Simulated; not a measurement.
# GeCl₂ seen along its three axes

GeCl₂ in the tetragonal space group P4₂/mnm; a = 6.321 Å and c = 3.945 Å. Cell and atoms were relaxed with r²SCAN.

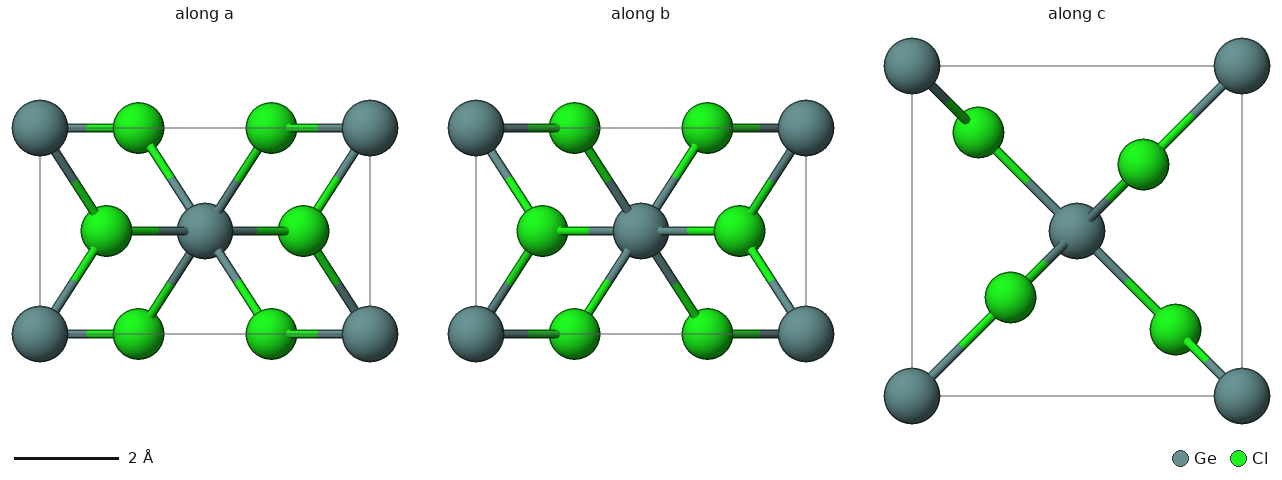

Down c the outline of the cell is a square, 6.32 Å on a side. The other two views show the cell's height c = 3.95 Å.

Atoms that lie behind one another merge in such a view: the 15 balls drawn show at 11 places down a, 11 places down b and 9 places down c.

The structure was constructed for the calculation and doesn't come from an experiment.

Cost of the run (cell relaxation, r2SCAN, GeCl2, 6 atoms, k-mesh 4×4×8, cutoff 500 eV): 14 s of wall time on 8 threads of Arm Neoverse N1, shared host.
